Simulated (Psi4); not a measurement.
# CH5BeN (BeMe(NH2)): MP2/def2-SVP (density fitting, density fitting for correlation, sweep point 2)

What is the vertical ionisation energy of CH5BeN (BeMe(NH2)) at MP2/def2-SVP (density fitting, density fitting for correlation, sweep point 2)? 

Program for the calculation: Psi4 1.11.

**1. The structure to begin with**

The species is CH5BeN (8 atoms), meant as a singlet with charge 0. SMILES: `[CH3][Be][NH2]`. Geometry: a GFN2-xTB relaxation, a rough one for these elements and not checked as a minimum.

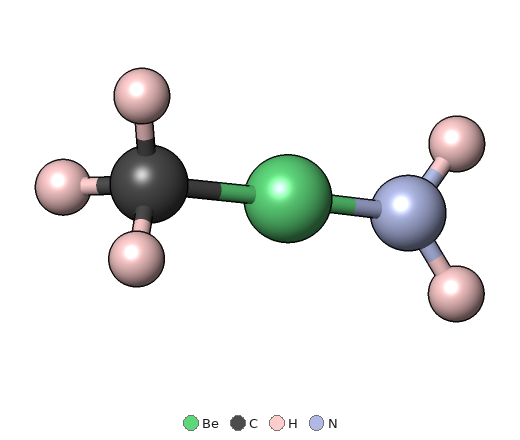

Viewed from a chosen angle; beryllium green, carbon dark grey, hydrogen pink, nitrogen light blue.

**2. A single-point energy at MP2/def2-SVP (density fitting, density fitting for correlation, sweep point 2)**

The input, input.dat:

```
memory 1.6 GB

molecule {
  0 1
  Be     0.02004999    -0.01713982    -0.58596628
  C     -0.00289128    -0.03303241     2.67965054
  H      0.14435618     1.83532091     3.52745727
  H      1.52640738    -1.11971942     3.52409356
  H     -1.71982085    -0.84085254     3.47728504
  N      0.01188638     0.03860710    -3.43956611
  H      1.52497119     0.05969645    -4.59401870
  H     -1.50497789     0.07711972    -4.58893533
  units bohr
  symmetry c1
}

set {
  basis def2-SVP
  puream true
  scf_type df
  num_frozen_docc 2
}

energy('mp2')
```

The run is started by

```sh
$ psi4 input.dat output.dat -n 1
```

output.dat:

```text
[...]
  Running in c1 symmetry.
[...]
  Nuclear repulsion =   51.148315428212833
[...]
  Multiplicity = 1
[...]
  Nalpha       = 11
  Nbeta        = 11
[...]
    Number of basis functions: 62
[...]
   @DF-RHF iter   1:  -109.62818407545214   -8.81698e-01   9.85436e-03 DIIS/ADIIS
[...]
   @DF-RHF iter  11:  -109.81854006919188   -1.26477e-12   2.87027e-09 DIIS
[...]
    Orbital Energies [Eh]
    ---------------------
    Doubly Occupied:
       1A    -15.513398     2A    -11.176958     3A     -4.645195
       4A     -1.083521     5A     -0.891466     6A     -0.618399
       7A     -0.572028     8A     -0.516758     9A     -0.515895
      10A     -0.427072    11A     -0.389385
[...]
  @DF-RHF Final Energy:  -109.81854006919188
   => Energetics <=
    Nuclear Repulsion Energy =             51.1483154282128325
    One-Electron Energy =                -249.2335616301734262
    Two-Electron Energy =                  88.2667061327687037
    Total Energy =                       -109.8185400691918829
[...]
 Multipole Moments:
 ------------------------------------------------------------------------------------
     Multipole            Electronic (a.u.)      Nuclear  (a.u.)        Total (a.u.)
 ------------------------------------------------------------------------------------
 L = 1.  Multiply by 2.5417464519 to convert [e a0] to [Debye]
 Dipole X            :          0.0431046           -0.0385299            0.0045747
 Dipole Y            :         -0.0142524            0.0142825            0.0000300
 Dipole Z            :         -2.4252066            1.9512852           -0.4739214
 Magnitude           :                                                    0.4739435
[...]
```

Wall time 3.3 s (1 thread of AMD EPYC 7R43 (Zen 3), shared host); peak memory 0.19 GiB.

**3. The doublet cation, same level**

The input, input.in:

```
memory 1600 MB

molecule system {
  1 2
  Be     0.02004999    -0.01713982    -0.58596628
  C     -0.00289128    -0.03303241     2.67965054
  H      0.14435618     1.83532091     3.52745727
  H      1.52640738    -1.11971942     3.52409356
  H     -1.71982085    -0.84085254     3.47728504
  N      0.01188638     0.03860710    -3.43956611
  H      1.52497119     0.05969645    -4.59401870
  H     -1.50497789     0.07711972    -4.58893533
  units bohr
  symmetry c1
}

set {
  basis           def2-SVP
  reference       uhf
  puream          true
  scf_type        df
  num_frozen_docc 2
  maxiter         100
}

e, wfn = energy("mp2", return_wfn=True)
```

The run is started by

```sh
$ psi4 -i input.in -o input.out -n 1
```

input.out:

```text
[...]
  Running in c1 symmetry.
[...]
  Nuclear repulsion =   51.148315428212833
[...]
  Multiplicity = 2
[...]
  Nalpha       = 11
  Nbeta        = 10
[...]
    Number of basis functions: 62
[...]
   @DF-UHF iter   1:  -109.39572318471323   -6.49237e-01   6.80513e-03 DIIS/ADIIS
[...]
   @DF-UHF iter  14:  -109.51189414928132   -7.65965e-12   9.92807e-09 DIIS
[...]
   @S^2 Observed:                7.573192664E-01
[...]
    Orbital Energies [Eh]
    ---------------------
    Alpha Occupied:
       1A    -15.941710     2A    -11.351755     3A     -4.926578
       4A     -1.522186     5A     -1.060684     6A     -1.009428
       7A     -0.972551     8A     -0.884476     9A     -0.682227
      10A     -0.681669    11A     -0.614348
    Alpha Virtual:
      12A     -0.109674    13A     -0.094344    14A     -0.076514
      15A     -0.012509    16A     -0.003770    17A      0.066705
      18A      0.098995    19A      0.116485    20A      0.169268
      21A      0.184909    22A      0.195438    23A      0.220986
      24A      0.455412    25A      0.506324    26A      0.511848
[...]
  @DF-UHF Final Energy:  -109.51189414928132
   => Energetics <=
    Nuclear Repulsion Energy =             51.1483154282128325
    One-Electron Energy =                -243.1291304850730626
    Two-Electron Energy =                  82.4689209075789051
    Total Energy =                       -109.5118941492813178
  UHF NO Occupations:
  HONO-2 :    9  A 1.9991835
  HONO-1 :   10  A 1.9975788
[...]
 Multipole Moments:
 ------------------------------------------------------------------------------------
     Multipole            Electronic (a.u.)      Nuclear  (a.u.)        Total (a.u.)
 ------------------------------------------------------------------------------------
 L = 1.  Multiply by 2.5417464519 to convert [e a0] to [Debye]
 Dipole X            :          0.0465109           -0.0385299            0.0079810
 Dipole Y            :          0.0102155            0.0142825            0.0244980
 Dipole Z            :         -4.5694341            1.9512852           -2.6181490
 Magnitude           :                                                    2.6182757
[...]
```

It took 3.6 s on 1 thread of AMD EPYC 7R43 (Zen 3), shared host; peak memory 0.19 GiB.

**4. What came out**

At MP2/def2-SVP (density fitting, density fitting for correlation, sweep point 2), 2 core orbitals frozen:

| quantity | value |
| --- | --- |
| singlet CH5BeN: total energy | -110.17249 Eh |
| singlet CH5BeN: HOMO energy (Hartree–Fock orbitals) | -10.60 eV |
| singlet CH5BeN: LUMO energy (Hartree–Fock orbitals) | 2.77 eV |
| singlet CH5BeN: HOMO–LUMO gap (Hartree–Fock orbitals) | 13.37 eV |
| singlet CH5BeN: correlation energy (2 core orbitals frozen) | -353.9 mEh |
| doublet cation: total energy | -109.81840 Eh |
| doublet cation: HOMO energy (Hartree–Fock orbitals) (highest over α and β) | -16.72 eV |
| doublet cation: LUMO energy (Hartree–Fock orbitals) (lowest over α and β) | -6.77 eV |
| doublet cation: correlation energy (2 core orbitals frozen) | -306.5 mEh |
| doublet cation: ⟨S²⟩ of the reference determinant | 0.757 |
| vertical ionisation energy (to the doublet cation) | 9.635 eV |

The vertical ionisation energy comes to 9.64 eV (222 kcal/mol).
